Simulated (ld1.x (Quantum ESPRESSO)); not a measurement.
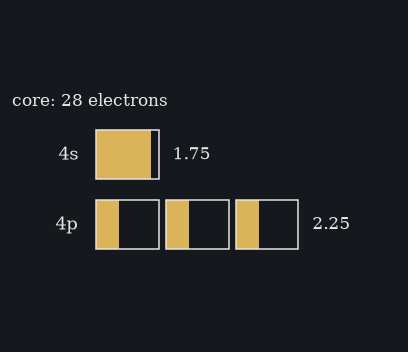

The valence shells of the reference configuration: a box for each of the 2l + 1 orbitals, shaded by the share of the shell that is filled, with the electron count at the right. The shells are those of the unaltered input.

**Ge: pseudopotential generation**

Germanium (Ge, Z = 32), core [Ar] 3d10, reference valence 4s1.75 4p2.25, valence charge 4. (This line and the method describe the unaltered input from which the odd one was made.) Level asked for: TM potential, PBE, fully relativistic, made with ld1.x (Quantum ESPRESSO) 7.5.

## The input
```
 &input
   title='Ge', zed=32., rel=2, dft='PBE', iswitch=3,
   config='[Ar] 3d10 4s1.75 4p2.25 4d-2', rel_dist='average',
   nld=5, rlderiv=2.60, eminld=-3.0, emaxld=5.0, deld=0.02
 /
 &inputp
   pseudotype=2, tm=.true., lloc=0,
   nlcc=.true.,
   file_pseudopw='Ge.UPF', file_wfcaegen='ae.wfc', file_wfcncgen='nc.wfc', file_beta='beta', file_chi='chi'
 /
3
4P  2  1   2.25   0.30  2.40  2.40  0.0
4D  3  2  -2.00   0.30  2.35  2.35  0.0
4S  1  0   1.75   0.00  1.30  1.30  0.0
 &test
   configts(1)='4s1.75 4p2.25'
 /
```

Command:
```bash
ld1.x < Ge.in > Ge.out
```

## Log
```
     Program LD1 v.7.5

 %%%%%%%%%%%%%%%%%%%%%%%%%%%%%%%%%%%%%%%%%%%%%%%%%%%%%%%%%%%%%%%%%%%%%%%%%%%%%%
     Error in routine ld1_readin (1):
     unbound states must be empty
 %%%%%%%%%%%%%%%%%%%%%%%%%%%%%%%%%%%%%%%%%%%%%%%%%%%%%%%%%%%%%%%%%%%%%%%%%%%%%%

     stopping ...
```

## What the run reported

- outcome: refused by the program
- hardware: 1 CPU thread, shared host

## What went wrong

The input is odd on purpose: an energy typed for the occupied state 4P. The generator stopped with the message “ld1_readin: unbound states must be empty”.

Timing: the calculation behind this lasted 0.54 s of wall time on one thread (processor not recorded).
